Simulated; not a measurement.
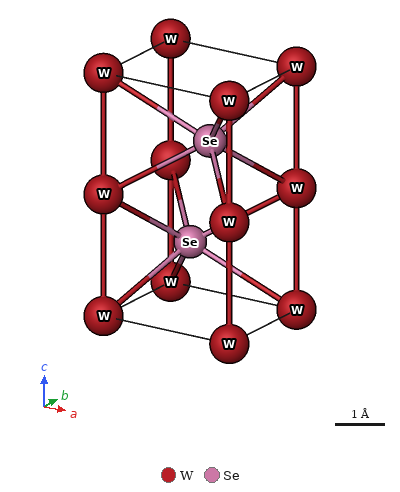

Figure 1. The structure (ball-and-stick view of the cell of the calculation, seen slightly off an axis). Near neighbours in the crystal (not all of them lie inside the picture): W has 6 Se at 2.68 Å and 2 W at 2.57 Å; Se has 6 W at 2.68 Å.

**Single-point calculation of WSe**

System: WSe (P6₃/mmc, 4 atoms in the cell).
Method: DFT, PBE, plane waves, PAW, no spin polarisation.

The structure was made by swapping elements on the sites of another compound; it need not be a known phase.

**The input**
```yaml
crystal:
  lattice:
    - [4.0730123121, 0.0, 0.0]
    - [-2.036506156, 3.5273321322, 0.0]
    - [0.0, 0.0, 5.1438320058]
  atoms:
    - { symbol: W, position: [0.0, 0.0, 0.0] }
    - { symbol: W, position: [0.0, 0.0, 0.5] }
    - { symbol: Se, position: [0.3333333333, 0.6666666667, 0.25] }
    - { symbol: Se, position: [0.6666666667, 0.3333333333, 0.75] }
basis:
  ecutwfc: 420
kpoints:
  mp_grid: { grid: [10, 10, 8] }
hamiltonian:
  xc: pbe
scf:
  occupations: { method: gaussian, width: 0.1 }
output:
  forces: true
  eigenvalues: true
  stress: true
```

Machine: 1 thread of Intel Xeon @ 2.50GHz (Skylake/Cascade Lake), 189 GiB of memory available, shared host.

Command:
```bash
dft run input.yaml --threads 1 --pin off --max-ram 2560MiB --backend cpu --events-out ev --progress --plain --runs-dir out
```

**The program's output**
```
Engine: dft, x86_64-unknown-linux-gnu
Pseudopotentials: kind: paw
Pseudopotential: W, paw, valence charge 14, recommended cutoff 420 eV (normal), W.paw
Pseudopotential: Se, paw, valence charge 16, recommended cutoff 420 eV (normal), Se.paw
Functional definition: PBE
  parameter kappa = 0.804
  parameter beta = 0.06672455060314922
  exchange = pbe_x(kappa = kappa, mu = beta*pi^2/3)
  correlation = pbe_c(beta = beta)
Crystal: 4 atoms, lattice volume = 73.901 Å³
Basis set: ecut = 420 eV, 1421 PW (Γ), exchange–correlation on 60×60×72 points (8 copies of the dense FFT grid, shifted against one another)
Bands: 36, of which v1, the nominal top of the filled ones, is band 30 counted from 1 (29 counted from 0)
Symmetry: 24 space group operations
Space group: P63/mmc (ITA 194), of the structure as read, at distance tolerance 4.2e-5 Å
k-points: 70 of 800
Non-local potential: W, projectors of the file, l = 0: 3, l = 1: 2, l = 2: 2, l = 3: 1
Non-local potential: Se, projectors of the file, l = 0: 2, l = 1: 2, l = 2: 3, l = 3: 1
PAW form: soft (Blöchl's): semilocal exchange-correlation on the pseudo side does not see the compensation charge
PAW one-centre angular grid: W, 590 points (default); XC on 64 Gauss nodes
PAW one-centre angular grid: Se, 590 points (default); XC on 64 Gauss nodes
Initial density: superposition of atomic densities (neutral atoms: chi_scale 0, normalization atom), corrected by the library's trained network
Initial wavefunctions: pseudopotential atomic-orbital guess
Functional: x = pbe(κ = 0.804, μ = 0.2195149727645171), c = pbe(β = 0.06672455060314922)
SCF iter   1: F=—  HF=-31705.593979 eV  |F-HF|=—  |Δ(HF+E_count)|=         —  Δρ=6.85e-3  dr2=4.70e-2  ethr=1.77e-3  ⟨swp⟩=5.4  Hψ=9728  notcnv=0
preconditioner: auto → Kerker (q_TF=auto, 2.635 Å⁻¹)  [metal: Δε(μ)=0.012 eV  Ē_g=7.554 eV  σ=0.100 eV  W_gap=0.07  n_scr=22 (ndim 8)  ℏωp=21.2 eV  f_vac=0.009  D(μ)=4.29/eV (n_scr^D=40)]
SCF iter   2: F=—  HF=-31705.586654 eV  |F-HF|=—  |Δ(HF+E_count)|=   7.33e-3  Δρ=3.99e-3  dr2=1.79e-2  ethr=7.84e-5  ⟨swp⟩=1.0  Hψ=3083  notcnv=0
SCF iter   3: F=—  HF=-31705.582511 eV  |F-HF|=—  |Δ(HF+E_count)|=   4.14e-3  Δρ=6.49e-4  dr2=3.32e-4  ethr=2.99e-5  ⟨swp⟩=2.0  Hψ=3169  notcnv=0
SCF iter   4: F=—  HF=-31705.582536 eV  |F-HF|=—  |Δ(HF+E_count)|=   2.47e-5  Δρ=1.60e-4  dr2=2.38e-5  ethr=5.53e-7  ⟨swp⟩=2.0  Hψ=3316  notcnv=0
SCF iter   5: F=—  HF=-31705.582503 eV  |F-HF|=—  |Δ(HF+E_count)|=   3.23e-5  Δρ=5.82e-5  dr2=3.75e-6  ethr=3.96e-8  ⟨swp⟩=2.0  Hψ=4421  notcnv=0
SCF iter   6: F=—  HF=-31705.582505 eV  |F-HF|=—  |Δ(HF+E_count)|=   1.52e-6  Δρ=2.45e-5  dr2=5.76e-7  ethr=6.25e-9  ⟨swp⟩=2.0  Hψ=4418  notcnv=0
SCF iter   7: F=—  HF=-31705.582504 eV  |F-HF|=—  |Δ(HF+E_count)|=   1.85e-7  Δρ=1.31e-5  dr2=1.32e-7  ethr=1.67e-10  ⟨swp⟩=8.2  Hψ=10935  notcnv=0
SCF iter   8: F=-31705.582505 eV  HF=-31705.582505 eV  |F-HF|=4.71e-9  |Δ(HF+E_count)|=   9.77e-8  Δρ=3.07e-6  dr2=7.62e-9  ethr=1.67e-10  ⟨swp⟩=4.3  Hψ=8524  notcnv=0
SCF 1 converged in 8 iterations: F = -31705.582505 eV  dr2 = 7.62e-9
  greatest PAW one-centre occupation: 1.000 electrons in one spin orbital (limit 2), on the Se atom at site 3 (counted from 0), in its partial waves of l = 2
SCF converged after 8 iterations
Free energy (F): -31705.582505 eV
Harris-Foulkes:  -31705.582505 eV  (|F-HF|=4.71e-9)
Internal energy: -31705.559863 eV  (E = F + TS)
E sigma→0 (E₀):  -31705.571184 eV
Entropy (-TS):   -0.022642 eV (-5.660 meV/atom)
Fermi energy:    16.578522 eV
--- Per-component energies (eV) ---
  E_band       = -890.258030
  E_kinetic    = 1143.251395
  E_local      = -5778.351528  (includes V_loc(G=0)·N_el)
  E_nonlocal   = -1182.031615
  E_hartree    = 2710.167101
  E_xc         = -741.597964
  E_vxc        = -673.573664  (∫ρ·V_xc dr)
  E_paw        = -20952.669859  (= ΣΔE_a)
  E_vpaw       = 180.114471  (= ΣTr[D̂ρ^β])
  E_aug_tail   = -0.001333  (compensation charges beyond the density's cutoff)
  E_ewald      = -6904.326060
  E_smearing   = -0.022642  (= −TS)
  E_closure    = -0.000000  (closes the sum)
  Σ components = -31705.582505   (vs F -31705.582505, Δ=0.00e0)
--- Forces (eV/Å), atoms counted from 1 ---
  atom   1  W     -0.00000000    -0.00000000    -0.00000000
  atom   2  W     -0.00000000     0.00000000     0.00000000
  atom   3  Se     0.00000000    -0.00000000    -0.00000000
  atom   4  Se    -0.00000000     0.00000000     0.00000000
  max |Σ_I F_I| component: 1.73e-18 eV/Å
--- Stress (GPa, compression-positive) ---
        0.103157      -0.000000       0.000000
       -0.000000       0.103157       0.000000
        0.000000       0.000000       0.143114
  P = ⅓ Tr σ = 0.1165 GPa (1.165 kbar)
--- Band table (eV; the first three rows and the last of 70) ---
  k-point 0: bands = ["-57.7042", "-57.5758", "-32.7611", "-32.7611", "-32.7605", "-32.7605", "-32.7479", "-32.7479", "-32.7464", "-32.7464", "-32.7362", "-32.7356", "-22.7725", "-22.0399", "-22.0399", "-21.8512", "-21.8512", "-21.2263", "0.4285", "2.7425", "9.0079", "9.9090", "9.9090", "11.8538", "13.5531", "13.5531", "13.6488", "13.6488", "15.0922", "15.4804", "15.4804", "18.2410", "18.2865", "19.2745", "19.2745", "21.4786"]
  k-point 1: bands = ["-57.6994", "-57.5808", "-32.7611", "-32.7611", "-32.7605", "-32.7605", "-32.7479", "-32.7479", "-32.7464", "-32.7464", "-32.7361", "-32.7356", "-22.7184", "-22.0329", "-22.0329", "-21.8585", "-21.8585", "-21.2905", "0.4964", "2.6148", "9.2073", "9.9914", "9.9914", "12.0865", "13.2614", "13.2614", "13.6621", "13.6621", "14.6377", "15.8258", "15.8258", "18.2500", "18.7428", "18.8721", "18.8721", "21.3363"]
  k-point 2: bands = ["-57.6856", "-57.5948", "-32.7610", "-32.7610", "-32.7606", "-32.7606", "-32.7477", "-32.7477", "-32.7466", "-32.7466", "-32.7361", "-32.7356", "-22.5624", "-22.0128", "-22.0128", "-21.8793", "-21.8793", "-21.4709", "0.6943", "2.2827", "9.7531", "10.2353", "10.2353", "12.5411", "12.5411", "12.6896", "13.7955", "13.9844", "13.9844", "16.2097", "16.2097", "17.9269", "18.4067", "18.4067", "19.7805", "20.9194"]
  k-point 69: bands = ["-57.6400", "-57.6400", "-32.7604", "-32.7604", "-32.7604", "-32.7604", "-32.7474", "-32.7474", "-32.7469", "-32.7469", "-32.7356", "-32.7356", "-22.0285", "-22.0285", "-21.9671", "-21.9671", "-21.9618", "-21.9618", "1.9422", "1.9422", "9.6631", "9.6631", "10.4492", "10.4492", "12.0861", "12.0861", "15.5847", "15.5847", "15.8756", "15.8756", "16.9210", "16.9210", "17.6087", "17.6087", "20.4153", "20.4153"]
```

**Summary**

```csv
quantity,value
outcome,converged
space group (tolerance 0.01 Å),P6₃/mmc (194)
electrons treated,60
free energy,−31705.5825 eV
Fermi energy,16.579 eV
gap on the k-point mesh,none (metallic)
pressure,0.12 GPa
largest force (length of the vector),under 0.001 eV/Å
wall time,24 s
peak memory,0.44 GiB
```

**Remarks**

Settings chosen away from the usual ones: kpoints.mp_grid.grid set to [10, 10, 8] (from [12, 12, 10]). These settings are looser than, or depart from, a standard set-up, so the numbers are not reference values for this system. Spin–orbit coupling is left out, which matters for W.
